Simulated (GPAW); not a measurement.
**Se K-edge XANES of SnSe (Fm-3m)**

Aim: the near-edge shape at the Se K edge of SnSe (Fm-3m), and what the core hole does to it.

Method: X-ray absorption from dipole matrix elements to empty bands, plane-wave PAW LDA, in GPAW 26.7.0.

## 1. Starting point

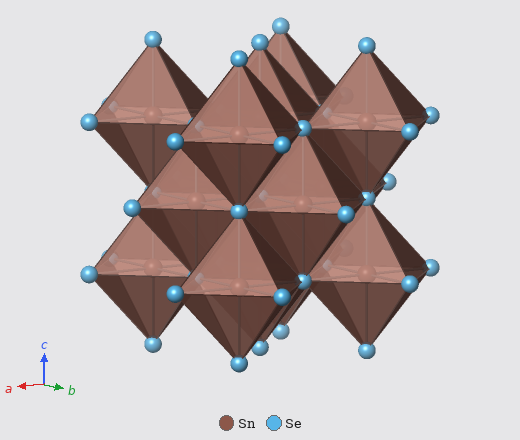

The cell as given, from a free direction (tin brown, selenium blue). This picture shows the conventional cell, with its axes. Some periodic images of atoms are drawn too.

## 2. The field without a hole

A plain self-consistent run shows whether there is a gap, which decides the set-up of the core-hole run.

The input, scf.py:

```python
import numpy as np
from ase import Atoms
from ase.parallel import parprint, paropen
from gpaw import GPAW, PW, FermiDirac, Mixer, MixerDif, setup_paths
from gpaw.test import gen
setup_paths.insert(0, '.')
gen('Se', name='nch1s', xcname='LDA', corehole=(1, 0, 0), write_xml=True)
from gpaw.mpi import world
world.barrier()

atoms = Atoms('SnSe',
    cell=[[0, 3.01, 3.01],
     [3.01, 0, 3.01],
     [3.01, 3.01, 0]],
    scaled_positions=[[0, 0, 0],
     [0.5, 0.5, 0.5]],
    pbc=True)
atoms.calc = calc = GPAW(legacy_gpaw=True, mode=PW(430, force_complex_dtype=True), xc='LDA', setups={1: 'nch1s'},
    kpts={'size': (7, 7, 7), 'gamma': True}, occupations=FermiDirac(0.05),
    charge=0, mixer=Mixer(0.1, 5, 50), maxiter=150,
    convergence={'density': 0.0001, 'eigenstates': 1e-6}, txt='scf.txt')
energy = atoms.get_potential_energy() + calc.get_reference_energy()
ef = calc.get_fermi_level()
out = dict(energy=energy, fermi=ef, forces=atoms.get_forces().tolist())
parprint(f'all-electron energy {energy:.4f} eV, Fermi level {ef:.4f} eV')
ev = np.array([[calc.get_eigenvalues(k, s) for k in range(len(calc.get_ibz_k_points()))] for s in range(calc.get_number_of_spins())])
out['homo'], out['lumo'], out['counts'] = ev[ev < ef].max(), ev[ev > ef].min(), sorted(set((ev < ef).sum((0, 2)).tolist()))
out['filled'] = (ev[:, 0] < ef).sum(1).tolist()
import json
with paropen('out.json', 'w') as f:
    json.dump(out, f)
```

Run with:

```
> OMP_NUM_THREADS=1 mpirun -n 4 gpaw python scf.py
```

Numbers of over 12 decimals in the logs are rounded to 6 here.

Output:

```text
Input parameters:
  convergence: {density: 0.0001,
                eigenstates: 1e-06}
  kpts: {gamma: True,
         size: (7, 7, 7)}
  maxiter: 150
  mixer: {backend: pulay,
          beta: 0.1,
          method: separate,
          nmaxold: 5,
          weight: 50}
  mode: {ecut: 430.0,
         force_complex_dtype: True,
         name: pw}
  occupations: {fixmagmom: False,
                name: fermi-dirac,
                width: 0.05}
  setups: {1: nch1s}

Initialize ...

[... PAW data sets ...]

Reference energy: -233882.760446  # eV

Spin-paired calculation

[... convergence settings ...]
Symmetries present (total): 48
  [... symmetry matrices ...]

343 k-points: 7 x 7 x 7 Monkhorst-Pack grid
20 k-points in the irreducible part of the Brillouin zone
       k-points in crystal coordinates                weights
   0:     0.00000000    0.00000000    0.00000000          1/343
   1:     0.14285714    0.14285714    0.00000000          6/343
   2:     0.14285714    0.14285714    0.14285714          8/343
   3:     0.28571429    0.14285714    0.14285714         12/343
   4:     0.28571429    0.28571429    0.00000000          6/343
   5:     0.28571429    0.28571429    0.14285714         24/343
   6:     0.28571429    0.28571429    0.28571429          8/343
   7:     0.42857143   -0.28571429   -0.28571429         12/343
   8:     0.42857143    0.28571429   -0.42857143         48/343
   9:     0.42857143    0.28571429   -0.28571429         24/343
          ...
  19:     0.42857143    0.42857143    0.42857143          8/343

Wave functions: Plane wave expansion
  Cutoff energy: 430.000 eV
  Number of coefficients (min, max): 1067, 1117
  Pulay-stress correction: 0.000000 eV/Ang^3 (de/decut=0.000000)
  Using FFTW library
  Wavefunction extrapolation:
    Improved wavefunction reuse through dual PAW basis

Occupation numbers: Fermi-Dirac:
  width: 0.0500  # eV

Eigensolver
   Davidson(niter=2)

Densities:
  Coarse grid: 21*21*21 grid
  Fine grid: 42*42*42 grid
  Total Charge: 0.000000

Density mixing:
  Method: separate
  Backend: pulay
  Linear mixing parameter: 0.1
  old densities: 5
  Width of damping distribution: 1.1
  Damping of long wavelength oscillations: 50

[... Hamiltonian set-up ...]
Number of atoms: 2
Number of atomic orbitals: 13
Number of bands in calculation: 13
Number of valence electrons: 20
Bands to converge: occupied

... initialized

Initializing position-dependent things.

Density initialized from atomic densities
Creating initial wave functions:
  13 bands from LCAO basis set

                Se

       Sn

Atomic positions and initial magnetic moments

Positions:
   0 Sn     0.000000    0.000000    0.000000    ( 0.0000,  0.0000,  0.0000)
   1 Se     3.010000    3.010000    3.010000    ( 0.0000,  0.0000,  0.0000)

Unit cell:
           periodic     x           y           z      points  spacing
  1. axis:    yes    0.000000    3.010000    3.010000    21     0.1655
  2. axis:    yes    3.010000    0.000000    3.010000    21     0.1655
  3. axis:    yes    3.010000    3.010000    0.000000    21     0.1655

  Lengths:   4.256783   4.256783   4.256783
  Angles:   60.000000  60.000000  60.000000

Effective grid spacing dv^(1/3) = 0.1806

iter:   1    -9.784959
iter:   2    -9.719862   -1.51  -1.32
iter:   3    -9.636453   -2.13  -1.43
iter:   4    -9.634990   -2.64  -1.75
iter:   5    -9.630654c  -3.75  -2.04
iter:   6    -9.630710c  -4.87  -2.93
iter:   7    -9.630665c  -5.29  -3.12
iter:   8    -9.630665c  -5.68  -3.64
iter:   9    -9.630663c  -6.50c -4.05c

Converged after 9 iterations.

Dipole moment: (0.000000, -0.000000, -0.000000) |e|*Ang

Energy contributions relative to reference atoms: (reference = -233882.760446)

Kinetic:         +9.598515
Potential:      -10.417677
External:        +0.000000
XC:              -8.811967
Entropy (-ST):   -0.000082
Local:           +0.000507
SIC:             +0.000000
--------------------------
Free energy:     -9.630704
Extrapolated:    -9.630663

Showing only first 2 kpts
 Kpt  Band  Eigenvalues  Occupancy
  0     8      3.56612    2.00000
  0     9      3.56612    2.00000
  0    10      9.94284    0.00000
  0    11      9.94284    0.00000

  1     8      3.24033    2.00000
  1     9      4.71526    2.00000
  1    10      7.59837    0.00000
  1    11      9.85559    0.00000

Fermi level: 5.95636

Gap: 0.729 eV
Transition (v -> c):
  (s=0, k=12, n=9, [0.43, 0.29, 0.29]) -> (s=0, k=12, n=10, [0.43, 0.29, 0.29])
No difference between direct/indirect transitions

Forces in eV/Ang:
  0 Sn   -0.00000    0.00000   -0.00000
  1 Se   -0.00000   -0.00000   -0.00000
Scalar-relativistic atomic LDA calculation for Se (Selenium, Z=34)
Core hole in 1s state (1s occupation: 2.0)
600 radial gridpoints.
|------------------------------------------------|
|------------------------------------------------|
[... the atom generator's iteration count ...]

Energy contributions:
-------------------------
Kinetic:    +2473.673807
XC:           -84.568572
Potential:  -4815.191637
-------------------------
Total:      -2426.086403

state      eigenvalue         ekin         rmax
-----------------------------------------------
1s^2.0 :  -458.454063   585.610500        0.029
2s^2.0 :   -58.944272   113.958427        0.165
2p^6.0 :   -51.926385   111.024402        0.132
3s^2.0 :    -7.811225    26.858720        0.503
3p^6.0 :    -5.612216    24.321149        0.500
3d^10.0:    -1.962010    19.216000        0.451
4s^2.0 :    -0.642093     3.714776        1.502
4p^4.0 :    -0.244602     2.288913        1.798
-----------------------------------------------
(units: Bohr and Hartree)

Generating PAW setup
Kinetic energy of the core from tauc = 2487.595922257786
Cutoffs:
rc(s)=1.600
rc(p)=1.900
rc(d)=1.600
rc(vbar)=1.440
rc(comp)=1.600
rc(nct)=1.900

Kinetic energy of the core states: 2457.088603
Charge: 0.0
Core electrons: 28.0
Valence electrons: 6.0
Pseudo-core charge: 1.089569
Shape function alpha=3.906
Pseudo-electron charge 7.390631
state    eigenvalue         norm
--------------------------------
4s(2) :    -0.642093     1.095786
*s    :     0.357907
4p(4) :    -0.244602     1.027373
*p    :     0.755398
*d    :     0.000000
--------------------------------

Diagonalizing with gridspacing h=0.050

state   all-electron     PAW
-------------------------------
4s:      -0.642093    -0.642657
4p:      -0.244602    -0.244988
*d:                    0.040490
*f:                    0.073581
-------------------------------
all-electron energy -233892.3911 eV, Fermi level 5.9564 eV
```

Elapsed: 3.8 s, on 4 MPI ranks of Intel Xeon Platinum 8488C (Sapphire Rapids), shared host; peak memory 0.17 GiB; 14 s of CPU time.

The mesh shows a gap of 0.73 eV, so the hole is first treated in a charged cell, without the excited electron.

## 3. Spectrum without a core hole, Se atom 2

Without a hole the spectrum is the empty density of states of the right symmetry on the absorber, weighted by matrix elements. It needs only the small cell and serves as the baseline. The data set with a hole of occupation 0 only carries the core orbital.

The absorber has 6 Sn at 3.01 Å (octahedral, site symmetry m-3m).

The input, xas.py:

```python
import numpy as np
from ase import Atoms
from ase.parallel import parprint, paropen
from gpaw import GPAW, PW, FermiDirac, Mixer, MixerDif, setup_paths
from gpaw.test import gen
setup_paths.insert(0, '.')
gen('Se', name='nch1s', xcname='LDA', corehole=(1, 0, 0), write_xml=True)
from gpaw.mpi import world
world.barrier()

atoms = Atoms('SnSe',
    cell=[[0, 3.01, 3.01],
     [3.01, 0, 3.01],
     [3.01, 3.01, 0]],
    scaled_positions=[[0, 0, 0],
     [0.5, 0.5, 0.5]],
    pbc=True)
atoms.calc = calc = GPAW(legacy_gpaw=True, mode=PW(430, force_complex_dtype=True), xc='LDA', setups={1: 'nch1s'},
    kpts={'size': (7, 7, 7), 'gamma': True}, occupations=FermiDirac(0.02),
    charge=0, mixer=Mixer(0.1, 5, 50), maxiter=150,
    convergence={'density': 0.0001, 'eigenstates': 1e-6}, txt='scf.txt')
energy = atoms.get_potential_energy() + calc.get_reference_energy()
ef = calc.get_fermi_level()
out = dict(energy=energy, fermi=ef, forces=atoms.get_forces().tolist())
parprint(f'all-electron energy {energy:.4f} eV, Fermi level {ef:.4f} eV')
ev = np.array([[calc.get_eigenvalues(k, s) for k in range(len(calc.get_ibz_k_points()))] for s in range(calc.get_number_of_spins())])
out['homo'], out['lumo'], out['counts'] = ev[ev < ef].max(), ev[ev > ef].min(), sorted(set((ev < ef).sum((0, 2)).tolist()))
out['filled'] = (ev[:, 0] < ef).sum(1).tolist()

from ase.units import Ha
from gpaw.xas import dipole_matrix_elements
nb = int(calc.get_number_of_electrons() / 2) + 36
top = nb
nscf = calc.fixed_density(kpts={'size': (6, 6, 6), 'gamma': True},
    convergence={'eigenstates': 1.0}, txt='nscf.txt')
nscf.diagonalize_full_hamiltonian(nbands=nb)
cell = atoms.cell.array
ops = [cell.T @ U.T @ np.linalg.inv(cell.T) for U in nscf.wfs.kd.symmetry.op_scc]
filled = [10]  # bands filled in the ground state, by spin
E = np.arange(-25, 34, 0.1)
fwhm = np.interp(E, [4, 25], [2.33, 3.5])
Y, X, zero, highest = 0, 0, 1e9, 1e9
for spin in range(nscf.get_number_of_spins()):
    wfs = nscf.wfs
    mine = wfs.bd.get_slice()  # this rank's bands
    A = dipole_matrix_elements(wfs.setups[1])
    eps = np.zeros((wfs.kd.nibzkpts, nb))
    d = np.zeros((3, A.shape[1], wfs.kd.nibzkpts, nb), complex)
    for kpt in wfs.kpt_u:
        if kpt.s == spin and 1 in kpt.P_ani:
            eps[kpt.k, mine] = kpt.eps_n * Ha
            d[:, :, kpt.k, mine] = (kpt.weight * wfs.nspins / 2) ** 0.5 * np.inner(A, kpt.P_ani[1])
    world.sum(eps)
    world.sum(d)
    T = np.einsum('amkn,bmkn->abkn', d, d.conj()).real
    T = sum(np.einsum('ai,ijkn,bj->abkn', R, T, R) for R in ops) / len(ops)
    empty = np.ones_like(eps, bool) & (np.arange(nb) >= filled[spin])
    zero, highest = min(zero, eps[empty].min()), min(highest, eps[:, top - 1].min())
    lines = [(eps, T, empty)] if spin == 0 else lines + [(eps, T, empty)]
for eps, T, empty in lines:
    f = np.einsum('aakn->akn', T).reshape(3, -1)
    x = eps.ravel() - zero
    w = np.interp(x, E, fwhm) / 2.35482
    g = np.exp(-0.5 * ((E[:, None] - x) / w) ** 2) / (w * (2 * np.pi) ** 0.5)
    Y = Y + (f * empty.ravel()) @ g.T
    X = X + (f * ~empty.ravel()) @ g.T
out.update(E=E.round(2).tolist(), xas=Y.tolist(), xes=X.tolist(), zero=zero, valid=highest - zero, nk=len(eps), nb=nb)
for i in range(0, len(E), 10):
    parprint(f'{E[i]:7.2f}', *(f'{v:10.3e}' for v in Y[:, i]))
import json
with paropen('out.json', 'w') as f:
    json.dump(out, f)
```

Run with:

```
> OMP_NUM_THREADS=1 mpirun -n 4 gpaw python xas.py
```

Output:

```text
Input parameters:
  convergence: {density: 0.0001,
                eigenstates: 1e-06}
  kpts: {gamma: True,
         size: (7, 7, 7)}
  maxiter: 150
  mixer: {backend: pulay,
          beta: 0.1,
          method: separate,
          nmaxold: 5,
          weight: 50}
  mode: {ecut: 430.0,
         force_complex_dtype: True,
         name: pw}
  occupations: {fixmagmom: False,
                name: fermi-dirac,
[...]
*p    :     0.755398
*d    :     0.000000
--------------------------------

Diagonalizing with gridspacing h=0.050

state   all-electron     PAW
-------------------------------
4s:      -0.642093    -0.642657
4p:      -0.244602    -0.244988
*d:                    0.040490
*f:                    0.073581
-------------------------------
all-electron energy -233892.3911 eV, Fermi level 5.9561 eV
[...]
32.00  6.778e-08  6.778e-08  6.778e-08
  33.00  6.654e-08  6.654e-08  6.654e-08
[key lines of the parts left out:]
Converged after 9 iterations.
Dipole moment: (0.000000, 0.000000, 0.000000) |e|*Ang
Free energy:     -9.630694
Fermi level: 5.95614
```

Elapsed: 12 s, on 4 MPI ranks; peak memory 0.33 GiB; 48 s of CPU time.

The Se K spectrum, Se atom 2, no core hole (energy from the lowest empty level; intensity scaled to a mean of 1 over the first 20 eV):

| E (eV) | intensity |
| --- | --- |
| -2.0 | 0.02 |
| -0.5 | 0.27 |
| 1.0 | 0.95 |
| 2.5 | 2.11 |
| 4.0 | 2.40 |
| 5.5 | 0.98 |
| 7.0 | 0.28 |
| 8.5 | 0.35 |
| 10.0 | 0.57 |
| 11.5 | 0.77 |
| 13.0 | 0.94 |
| 14.5 | 0.89 |
| 16.0 | 0.72 |
| 17.5 | 1.00 |
| 19.0 | 1.12 |
| 20.5 | 1.04 |
| 22.0 | 1.01 |
| 23.5 | 0.96 |
| 25.0 | 0.89 |
| 26.5 | 0.87 |
| 28.0 | 0.94 |
| 29.5 | 0.90 |
| 31.0 | 0.71 |

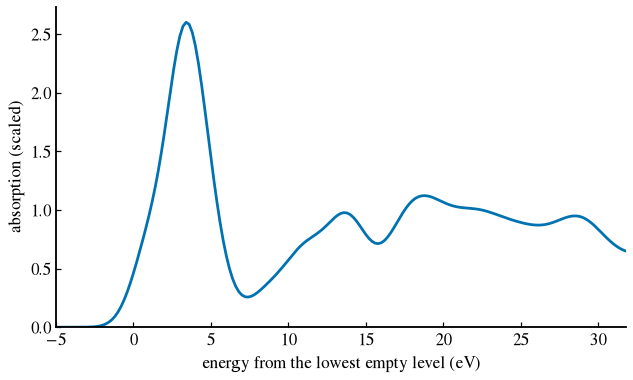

The Se K edge, Se atom 2, no core hole: main maxima at 3.4, 13.6 and 18.8 eV.

Main maxima below 30 eV (height): 3.4 eV (2.60), 13.6 eV (0.98), 18.8 eV (1.12) and 28.6 eV (0.95). A K edge sees empty p states on the absorber.

The same matrix elements for filled bands give the Se K emission of Se atom 2 (ground-state approximation; energy from the lowest empty level, largest value 1):

```csv
E (eV),emission
-24.0,0.00
-22.5,0.00
-21.0,0.00
-19.5,0.00
-18.0,0.00
-16.5,0.00
-15.0,0.00
-13.5,0.00
-12.0,0.00
-10.5,0.00
-9.0,0.05
-7.5,0.11
-6.0,0.19
-4.5,0.66
-3.0,1.00
-1.5,0.64
0.0,0.14
1.5,0.01
3.0,0.00
```

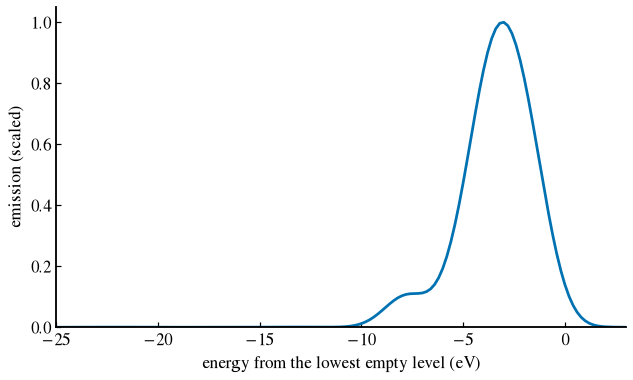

X-ray emission from the filled bands.

Emission maxima: -3.0 eV (1.00).

## 4. Supercell without a hole, the energy reference

The photon energy needs a difference of total energies, so the cell and mesh of the coming hole run are first run without a hole.

Changes to scf.py since step 2:

```diff
@@ -10,11 +10,17 @@
 
-atoms = Atoms('SnSe',
-    cell=[[0, 3.01, 3.01],
-     [3.01, 0, 3.01],
-     [3.01, 3.01, 0]],
+atoms = Atoms('Sn4Se4',
+    cell=[[0, -6.02, 0],
+     [-6.02, 0, 0],
+     [0, 0, -6.02]],
     scaled_positions=[[0, 0, 0],
-     [0.5, 0.5, 0.5]],
+     [0.5, 0, 0.5],
+     [0, 0.5, 0.5],
+     [0.5, 0.5, 0],
+     [0.5, 0.5, 0.5],
+     [0, 0.5, 0],
+     [0.5, 0, 0],
+     [0, 0, 0.5]],
     pbc=True)
-atoms.calc = calc = GPAW(legacy_gpaw=True, mode=PW(430, force_complex_dtype=True), xc='LDA', setups={1: 'nch1s'},
-    kpts={'size': (7, 7, 7), 'gamma': True}, occupations=FermiDirac(0.05),
+atoms.calc = calc = GPAW(legacy_gpaw=True, mode=PW(430, force_complex_dtype=True), xc='LDA', setups={4: 'nch1s'},
+    kpts={'size': (3, 3, 3), 'gamma': True}, occupations=FermiDirac(0.02),
     charge=0, mixer=Mixer(0.1, 5, 50), maxiter=150,
```

Run with:

```
> OMP_NUM_THREADS=1 mpirun -n 4 gpaw python scf.py
```

Output:

```text
Input parameters:
  convergence: {density: 0.0001,
                eigenstates: 1e-06}
  kpts: {gamma: True,
         size: (3, 3, 3)}
  maxiter: 150
  mixer: {backend: pulay,
          beta: 0.1,
          method: separate,
          nmaxold: 5,
          weight: 50}
  mode: {ecut: 430.0,
         force_complex_dtype: True,
         name: pw}
  occupations: {fixmagmom: False,
                name: fermi-dirac,
[...]
4s(2) :    -0.642093     1.095786
*s    :     0.357907
4p(4) :    -0.244602     1.027373
*p    :     0.755398
*d    :     0.000000
--------------------------------

Diagonalizing with gridspacing h=0.050

state   all-electron     PAW
-------------------------------
4s:      -0.642093    -0.642657
4p:      -0.244602    -0.244988
*d:                    0.040490
*f:                    0.073581
-------------------------------
all-electron energy -935570.0835 eV, Fermi level 6.0122 eV
[key lines of the parts left out:]
Converged after 9 iterations.
Dipole moment: (0.000000, 0.000000, 0.000000) |e|*Ang
Free energy:    -39.041686
Fermi level: 6.01225
```

The job ended after 6.4 s (4 MPI ranks; peak memory 0.23 GiB).

Reference energy: -935570.083 eV with the cores included.

(Continued in part 2 of 2.)

[Banner, clock and machine lines of the logs are left out without a mark of their own.]

[Logs are printed without paths, hosts, clocks, repeated set-up lines and the standing remarks that a program may print on its own settings, such as how far it seeks lower states.]

[Hosts, paths, dates, database ids (printed as entryN), source tags and the programs' standing remarks are cut or masked in the printed files.]

[Lists of maxima count a maximum above −3 eV only where it reaches 4 % of the highest in the window and stands out from its surroundings by 2 % of it (1.5 % where it reaches 55 %); shoulders and weaker maxima are passed over, and of the rest the first, up to two pre-edge ones and the few strongest are named.]
